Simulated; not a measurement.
# The potential across 1T-NiF₂ bilayer

1T-NiF₂ bilayer between vacuum on both sides (PBE+U-D3(BJ), 24 × 24 k-points in the plane). The curve is the electrostatic potential energy of an electron, averaged over planes parallel to the surface; zero is the valence edge.

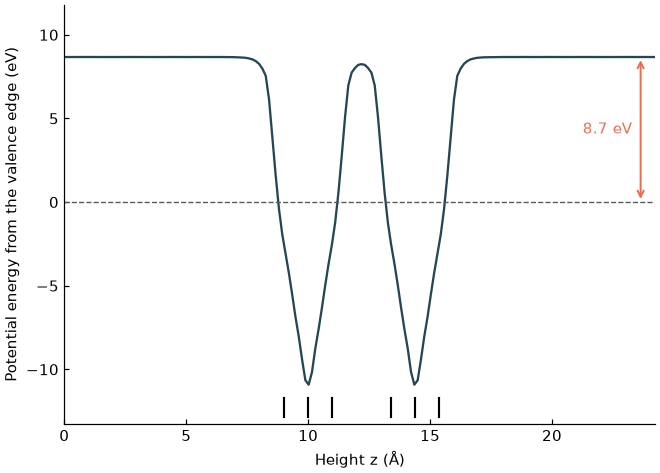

Away from the layers the potential is flat, and its height above the valence edge is the ionisation energy: 8.7 eV on both faces. The ticks at the foot mark the six atomic layers, 6.4 Å from the first to the last. Near the atoms the curve depends on how their cores are smoothed; only its flat parts count here. PBE puts the valence edge too high as a rule, so measured ionisation energies tend to be larger. The sheet is a model: the run doesn't tell whether it can be made.

Unless a measurement is named, the values are calculated.

Measured cost: 36 s on 4 threads of Intel Xeon 6975P-C (Granite Rapids), shared host (SCF, bands and DOS, PBE+U-D3(BJ), spin-polarised, NiF2, 6 atoms, k-mesh 24×24×1, cutoff 420 eV).
